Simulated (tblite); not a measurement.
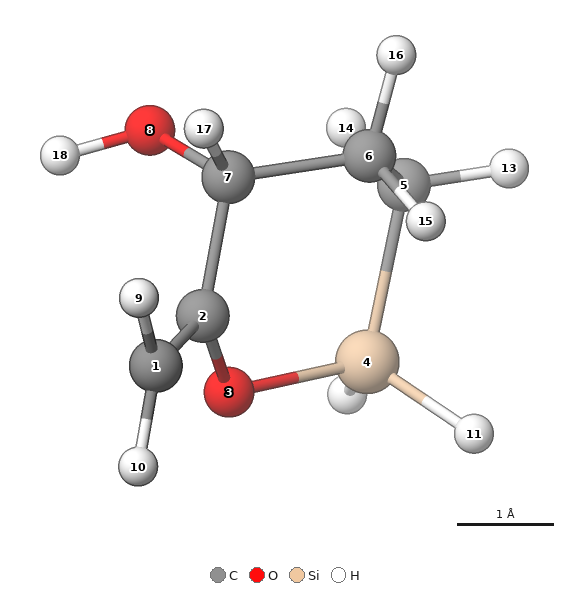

Figure 1. The structure as given in the input (ball-and-stick view, seen at a tilt; atoms are numbered from 1 in the order of the input). Bond lengths as drawn: C–C 1.35 to 1.51 Å, C–H 1.07 to 1.12 Å, C–O 1.37 to 1.38 Å, C–Si 1.90 Å, H–O 0.99 Å, H–Si 1.44 to 1.46 Å and O–Si 1.76 Å.

# Geometry relaxation, with input and output: C5H10O2Si (part 1 of 4)

System: C5H10O2Si.
Method: GFN2-xTB geometry optimisation, gas phase (tblite 0.8.0).

It belongs to a series of runs on one base structure; here: H2 added to a C-C multiple bond.

Input:
```
{"job": {"kind": "relax", "xc": "GFN2-xTB", "basis": "xTB"}, "charge": 0, "multiplicity": 1}
C      2.336600     1.013800    -0.013400
C      1.134000     0.484900    -0.322000
O      0.240600     1.145500    -1.147300
Si    -1.481200     1.108900    -0.772300
C     -1.765500    -0.490600     0.206000
C     -0.525400    -0.658100     1.054400
C      0.714600    -0.825700     0.208900
O      0.540400    -1.673600    -0.856000
H      2.956800     0.417900     0.641700
H      2.641100     1.970100    -0.387100
H     -1.778100     2.224100     0.120200
H     -2.282300     1.155600    -1.969800
H     -2.630400    -0.356900     0.895100
H     -1.911900    -1.337100    -0.503400
H     -0.399400     0.258800     1.687100
H     -0.661300    -1.534800     1.721400
H      1.519200    -1.229700     0.856300
H      1.343400    -1.666800    -1.431200
```

The first line tells a small driver script what to run in tblite; the rest is the geometry in Å.

Run as:
```bash
OMP_NUM_THREADS=1 python <driver script> task.json out
```

Log:
```
step      E/eV     max force
  0    -698.57195    2.460
  1    -698.79038    1.624
  2    -698.87227    0.783
  3    -698.90788    0.515
  4    -698.94460    0.417
  5    -698.96775    0.411
  6    -698.98850    0.381
  7    -699.01211    0.319
  8    -699.03662    0.348
  9    -699.05401    0.306
 10    -699.06478    0.235
 11    -699.07290    0.217
 12    -699.08249    0.243
 13    -699.09322    0.244
 14    -699.10147    0.206
 15    -699.10581    0.136
 16    -699.10818    0.120
 17    -699.11029    0.126
 18    -699.11215    0.094
 19    -699.11371    0.088
 20    -699.11516    0.118
 21    -699.11652    0.114
 22    -699.11766    0.088
 23    -699.11857    0.071
 24    -699.11935    0.070
 25    -699.12014    0.069
 26    -699.12099    0.088
 27    -699.12183    0.079
 28    -699.12261    0.068
 29    -699.12331    0.069
 30    -699.12398    0.074
 31    -699.12475    0.064
 32    -699.12565    0.063
 33    -699.12662    0.072
 34    -699.12756    0.075
 35    -699.12847    0.073
 36    -699.12934    0.068
 37    -699.13016    0.061
 38    -699.13089    0.058
 39    -699.13148    0.055
 40    -699.13196    0.055
 41    -699.13233    0.038
 42    -699.13262    0.037
 43    -699.13286    0.037
 44    -699.13312    0.041
 45    -699.13345    0.044
 46    -699.13391    0.052
 47    -699.13452    0.071
 48    -699.13524    0.087
 49    -699.13601    0.091
 50    -699.13683    0.082
 51    -699.13779    0.086
 52    -699.13890    0.100
 53    -699.14012    0.106
 54    -699.14141    0.104
 55    -699.14283    0.102
 56    -699.14444    0.107
 57    -699.14513    0.119
 58    -699.14647    0.199
 59    -699.14811    0.085
 60    -699.14909    0.067
 61    -699.15110    0.077
 62    -699.15214    0.079
 63    -699.15352    0.090
 64    -699.15464    0.075
 65    -699.15564    0.058
 66    -699.15616    0.050
 67    -699.15652    0.049
 68    -699.15684    0.048
 69    -699.15740    0.053
 70    -699.15784    0.056
 71    -699.15834    0.055
 72    -699.15868    0.053
 73    -699.15898    0.043
 74    -699.15930    0.046
 75    -699.15969    0.050
 76    -699.16012    0.047
 77    -699.16056    0.043
 78    -699.16104    0.050
 79    -699.16160    0.056
 80    -699.16228    0.069
 81    -699.16300    0.065
 82    -699.16372    0.061
 83    -699.16451    0.075
 84    -699.16557    0.107
 85    -699.16704    0.144
 86    -699.16879    0.160
 87    -699.17047    0.112
 88    -699.17207    0.084
 89    -699.17314    0.140
 90    -699.17422    0.134
 91    -699.17546    0.110
 92    -699.17797    0.082
 93    -699.17898    0.080
 94    -699.18010    0.055
 95    -699.18069    0.058
 96    -699.18151    0.070
 97    -699.18285    0.072
 98    -699.18387    0.067
 99    -699.18454    0.055
100    -699.18502    0.052
101    -699.18566    0.062
102    -699.18661    0.080
103    -699.18788    0.091
104    -699.18925    0.100
105    -699.19041    0.077
106    -699.19140    0.079
107    -699.19217    0.057
108    -699.19269    0.044
109    -699.19302    0.056
110    -699.19336    0.049
111    -699.19365    0.043
112    -699.19390    0.027
113    -699.19409    0.027
114    -699.19426    0.029
115    -699.19442    0.030
116    -699.19460    0.031
117    -699.19478    0.039
118    -699.19494    0.036
119    -699.19505    0.026
120    -699.19513    0.016
121    -699.19518    0.012
122    -699.19521    0.011
123    -699.19523    0.009
```

Trajectory as extended XYZ (Å, eV, eV/Å), 45 of the 124 frames kept, from step=0 to step=123:
```
18
Properties=species:S:1:pos:R:3:forces:R:3 step=0 energy=-698.57195
C     2.3366    1.0138   -0.0134   -1.3210  -0.7480  -0.2710
C     1.1340    0.4849   -0.3220    0.8790   2.2800  -0.2860
O     0.2406    1.1455   -1.1473   -1.4910  -0.4800   1.0750
Si   -1.4812    1.1089   -0.7723    1.8000  -0.0690  -0.3010
C    -1.7655   -0.4906    0.2060   -0.6550   0.3570  -0.3220
C    -0.5254   -0.6581    1.0544   -0.5760  -0.3530   1.0100
C     0.7146   -0.8257    0.2089    0.8150   0.0230   0.8740
O     0.5404   -1.6736   -0.8560   -0.0460  -1.4330  -1.6150
H     2.9568    0.4179    0.6417    0.1600   0.4200  -0.2300
H     2.6411    1.9701   -0.3871    0.1620  -0.0070   0.0570
H    -1.7781    2.2241    0.1202    0.1650   0.1980   0.0320
H    -2.2823    1.1556   -1.9698    0.2000   0.0310  -0.3990
H    -2.6304   -0.3569    0.8951    0.3880  -0.4470  -0.6650
H    -1.9119   -1.3371   -0.5034    0.0130   0.4010   0.8740
H    -0.3994    0.2588    1.6871    0.0440  -0.7920  -0.3080
H    -0.6613   -1.5348    1.7214    0.2240   0.3760  -0.2110
H     1.5192   -1.2297    0.8563    0.0270   0.1650   0.0730
H     1.3434   -1.6668   -1.4312   -0.7860   0.0780   0.6140
18
Properties=species:S:1:pos:R:3:forces:R:3 step=3 energy=-698.90788
C     2.3205    1.0149   -0.0228   -0.2140   0.0510  -0.1190
C     1.1255    0.5284   -0.3261   -0.1140  -0.2260   0.2320
O     0.1853    1.1337   -1.1055    0.1870   0.1240   0.1800
Si   -1.4244    1.1092   -0.7845   -0.4980   0.1220   0.0470
C    -1.7744   -0.4714    0.1977    0.1800   0.1520   0.0330
C    -0.5403   -0.6692    1.0685    0.0970  -0.1210  -0.2110
C     0.7269   -0.8253    0.2157   -0.1540  -0.1690  -0.0890
O     0.5257   -1.7115   -0.8806    0.0700   0.0560   0.2150
H     2.9617    0.4377    0.6280    0.0120   0.2470  -0.2470
H     2.6492    1.9663   -0.3818    0.1540   0.1930  -0.0070
H    -1.7668    2.2296    0.1173    0.2240  -0.0050  -0.1400
H    -2.2629    1.1571   -1.9830    0.4790   0.0180  -0.0860
H    -2.6244   -0.3754    0.8683   -0.1910  -0.0990  -0.1940
H    -1.9131   -1.3246   -0.4671   -0.0380  -0.0200   0.2370
H    -0.3978    0.2282    1.6814    0.0440  -0.2010   0.1290
H    -0.6543   -1.5306    1.7218    0.0100  -0.1390   0.0670
H     1.5273   -1.2252    0.8614    0.0140   0.1110  -0.0970
H     1.3277   -1.6655   -1.4205   -0.2630  -0.0940   0.0510
18
Properties=species:S:1:pos:R:3:forces:R:3 step=6 energy=-698.98850
C     2.2997    1.0315   -0.0402    0.1310   0.0620   0.0530
C     1.1057    0.5230   -0.3050    0.0680   0.1450  -0.1440
O     0.1726    1.1471   -1.0667    0.0170   0.1200  -0.0340
Si   -1.4428    1.1208   -0.7814    0.0610  -0.0990   0.1050
C    -1.7662   -0.4550    0.2012   -0.1600  -0.2560   0.1090
C    -0.5381   -0.6880    1.0632   -0.0730  -0.0100   0.2710
C     0.7189   -0.8400    0.2130    0.0550   0.0990   0.1510
O     0.5130   -1.7280   -0.8623   -0.0370  -0.0900  -0.0200
H     2.9676    0.4745    0.5918    0.0970  -0.0190  -0.0700
H     2.6635    1.9831   -0.3803   -0.2200   0.0680  -0.0820
H    -1.7361    2.2397    0.1030    0.0010   0.2690   0.0840
H    -2.1971    1.1608   -2.0111    0.1790   0.0270  -0.3350
H    -2.6447   -0.3925    0.8351   -0.1140   0.1020   0.1140
H    -1.9170   -1.3237   -0.4282    0.0330  -0.1390  -0.2140
H    -0.3889    0.1890    1.6960    0.0990   0.0050   0.1760
H    -0.6518   -1.5470    1.7253   -0.0710  -0.1600  -0.1050
H     1.5341   -1.2116    0.8531    0.0450  -0.0260   0.0000
H     1.2989   -1.6772   -1.4183   -0.1110  -0.0980  -0.0610
18
Properties=species:S:1:pos:R:3:forces:R:3 step=8 energy=-699.03662
C     2.2930    1.0506   -0.0502    0.0200  -0.0260   0.0040
C     1.0979    0.5288   -0.2990    0.1850   0.1570  -0.0970
O     0.1670    1.1708   -1.0400   -0.2280  -0.0170  -0.0360
Si   -1.4582    1.1224   -0.7687    0.2670  -0.0850  -0.1020
C    -1.7744   -0.4659    0.2145   -0.0330  -0.0460   0.0070
C    -0.5414   -0.7045    1.0829   -0.0850   0.0810  -0.0520
C     0.7169   -0.8433    0.2240   -0.0910   0.2010  -0.1830
O     0.4990   -1.7472   -0.8456   -0.1070   0.0820   0.1720
H     2.9823    0.5023    0.5553    0.2060  -0.1830   0.0870
H     2.6539    2.0049   -0.3875   -0.3210   0.0640  -0.1190
H    -1.7105    2.2723    0.0978   -0.1070   0.1150   0.0200
H    -2.1234    1.1662   -2.0641    0.1900   0.0070  -0.0010
H    -2.6728   -0.3966    0.8194   -0.0200   0.0500   0.2410
H    -1.9170   -1.3364   -0.4171    0.0620  -0.0760  -0.2070
H    -0.3725    0.1576    1.7261   -0.0140   0.0740   0.2230
H    -0.6568   -1.5768    1.7185   -0.0700  -0.2380   0.0060
H     1.5431   -1.2023    0.8454    0.1280  -0.1030   0.1390
H     1.2651   -1.6966   -1.4232    0.0180  -0.0570  -0.1020
18
Properties=species:S:1:pos:R:3:forces:R:3 step=11 energy=-699.07290
C     2.2988    1.0590   -0.0529    0.0310  -0.0320  -0.0260
C     1.1036    0.5403   -0.3044   -0.0270  -0.0900   0.0850
O     0.1603    1.1833   -1.0308    0.1490  -0.0680  -0.0030
Si   -1.4552    1.1194   -0.7647   -0.0150   0.0550   0.0410
C    -1.7856   -0.4768    0.2219    0.0550   0.1360  -0.0330
C    -0.5480   -0.7094    1.0961    0.0360  -0.0110  -0.0570
C     0.7159   -0.8303    0.2260    0.0340  -0.0240   0.0680
O     0.4869   -1.7485   -0.8271   -0.0340   0.0800  -0.0310
H     3.0073    0.5041    0.5372    0.0170   0.0300  -0.0750
H     2.6150    2.0248   -0.4038   -0.1390   0.0080  -0.0320
H    -1.7072    2.2971    0.0922   -0.1030  -0.1440  -0.1250
H    -2.0597    1.1699   -2.0938    0.1310  -0.0080   0.1050
H    -2.6870   -0.3948    0.8330    0.1540  -0.0730   0.0400
H    -1.9107   -1.3471   -0.4289    0.0150   0.1530   0.0790
H    -0.3677    0.1418    1.7639   -0.1590  -0.1360   0.0300
H    -0.6653   -1.6106    1.7075    0.0290   0.0630  -0.1220
H     1.5512   -1.2013    0.8478   -0.0920   0.0680  -0.0020
H     1.2386   -1.7147   -1.4308   -0.0820  -0.0080   0.0570
18
Properties=species:S:1:pos:R:3:forces:R:3 step=14 energy=-699.10147
C     2.3050    1.0616   -0.0623   -0.0110   0.0160  -0.0120
C     1.1087    0.5392   -0.2941   -0.0150  -0.0740   0.0490
O     0.1695    1.1820   -1.0202    0.1470   0.0190  -0.0020
Si   -1.4428    1.1238   -0.7591    0.0180  -0.0170   0.0080
C    -1.7834   -0.4627    0.2250    0.0560  -0.0480   0.1000
C    -0.5500   -0.7144    1.0963    0.0270  -0.0270   0.1160
C     0.7158   -0.8212    0.2332    0.0000  -0.1150   0.1190
O     0.4640   -1.7373   -0.8124   -0.0440  -0.0470  -0.1100
H     3.0362    0.5116    0.5082   -0.0360   0.1640  -0.1200
H     2.5548    2.0432   -0.4244    0.0820  -0.0480   0.0250
H    -1.7245    2.2982    0.0677   -0.1130   0.0490   0.0360
H    -1.9780    1.1717   -2.1042   -0.0530  -0.0160  -0.1090
H    -2.6732   -0.4058    0.8536    0.0670   0.0260  -0.0260
H    -1.9028   -1.3297   -0.4270   -0.0390   0.0970  -0.0080
H    -0.3914    0.1045    1.8056   -0.0610  -0.0300  -0.0240
H    -0.6686   -1.6349    1.6773    0.0080   0.0190  -0.1220
H     1.5479   -1.1919    0.8549   -0.0220  -0.0080   0.0210
H     1.2040   -1.7316   -1.4297   -0.0100   0.0400   0.0580
18
Properties=species:S:1:pos:R:3:forces:R:3 step=17 energy=-699.11029
C     2.3028    1.0648   -0.0680   -0.0050   0.0110  -0.0030
C     1.1093    0.5325   -0.2856    0.0200   0.0140  -0.0170
O     0.1797    1.1837   -1.0141   -0.0760  -0.0040   0.0130
Si   -1.4360    1.1251   -0.7592    0.0120   0.0320  -0.0380
C    -1.7765   -0.4590    0.2328   -0.0040   0.0420  -0.0410
C    -0.5485   -0.7196    1.1032   -0.0100  -0.0210  -0.0150
C     0.7140   -0.8277    0.2414    0.0000   0.0150  -0.0440
O     0.4509   -1.7374   -0.8122    0.0020   0.0150   0.0560
H     3.0467    0.5299    0.4881    0.0960   0.0180   0.0250
H     2.5446    2.0465   -0.4297    0.0470   0.0110  -0.0290
H    -1.7401    2.3032    0.0619   -0.0700  -0.0090  -0.0110
H    -1.9529    1.1703   -2.1173   -0.0350  -0.0290   0.0000
H    -2.6653   -0.4064    0.8580   -0.0110   0.0670   0.0330
H    -1.9042   -1.3163   -0.4264   -0.0180   0.0040  -0.0410
H    -0.4032    0.0899    1.8203    0.0200   0.0260   0.0460
H    -0.6697   -1.6474    1.6598   -0.0220  -0.1180   0.0390
H     1.5472   -1.1924    0.8603    0.0220  -0.0970   0.0230
H     1.1926   -1.7335   -1.4250    0.0320   0.0250   0.0050
18
Properties=species:S:1:pos:R:3:forces:R:3 step=20 energy=-699.11516
C     2.3052    1.0663   -0.0692    0.0680   0.0060   0.0020
C     1.1129    0.5295   -0.2838    0.0150   0.0330   0.0270
O     0.1818    1.1824   -1.0128    0.0040  -0.0100   0.0330
Si   -1.4325    1.1294   -0.7638   -0.0800   0.0090   0.0230
C    -1.7733   -0.4532    0.2329   -0.0270   0.0190  -0.0060
C    -0.5487   -0.7246    1.1076   -0.0160  -0.0190  -0.0220
C     0.7154   -0.8307    0.2452    0.0240   0.0210   0.0430
O     0.4474   -1.7348   -0.8104    0.0580   0.0020   0.0090
H     3.0627    0.5423    0.4821    0.0130  -0.0070   0.0130
H     2.5475    2.0467   -0.4361    0.0050   0.0080  -0.0360
H    -1.7639    2.3026    0.0583   -0.0160  -0.0280  -0.0500
H    -1.9544    1.1643   -2.1220   -0.0080  -0.0230   0.0230
H    -2.6581   -0.3945    0.8658   -0.0020   0.0450  -0.0360
H    -1.9085   -1.3053   -0.4341   -0.0190   0.0190   0.0360
H    -0.4089    0.0863    1.8301    0.0270  -0.1140  -0.0160
H    -0.6730   -1.6645    1.6525   -0.0110   0.0520  -0.0020
H     1.5468   -1.2072    0.8657   -0.0280  -0.0140  -0.0440
H     1.1930   -1.7286   -1.4197   -0.0060   0.0000   0.0020
18
Properties=species:S:1:pos:R:3:forces:R:3 step=22 energy=-699.11766
C     2.3105    1.0687   -0.0710    0.0230  -0.0040  -0.0120
C     1.1161    0.5314   -0.2799    0.0110   0.0090   0.0510
O     0.1802    1.1818   -1.0068    0.0450   0.0170   0.0420
Si   -1.4360    1.1327   -0.7651    0.0110  -0.0520   0.0100
C    -1.7736   -0.4477    0.2324   -0.0030  -0.0350   0.0430
C    -0.5505   -0.7299    1.1077    0.0060   0.0050  -0.0070
C     0.7171   -0.8303    0.2490    0.0050  -0.0050   0.0230
O     0.4485   -1.7339   -0.8062    0.0260  -0.0050  -0.0350
H     3.0746    0.5499    0.4784   -0.0370  -0.0060  -0.0080
H     2.5491    2.0488   -0.4433   -0.0020  -0.0100  -0.0250
H    -1.7772    2.3016    0.0516   -0.0210   0.0370  -0.0170
H    -1.9511    1.1592   -2.1248   -0.0170  -0.0170   0.0000
H    -2.6563   -0.3846    0.8667   -0.0270   0.0300  -0.0220
H    -1.9125   -1.2984   -0.4345   -0.0320   0.0010   0.0230
H    -0.4089    0.0734    1.8369    0.0160  -0.0730   0.0020
H    -0.6761   -1.6730    1.6488   -0.0190   0.0720  -0.0460
H     1.5458   -1.2167    0.8656   -0.0040   0.0360  -0.0060
H     1.1917   -1.7268   -1.4173    0.0180   0.0000  -0.0170
```

The GFN2-xTB geometry optimisation behind this (18 atoms in its input) took 0.89 s of wall time on one thread of Arm Neoverse V1, with a peak memory of 0.18 GiB. The host was shared with other jobs, which can slow a run.
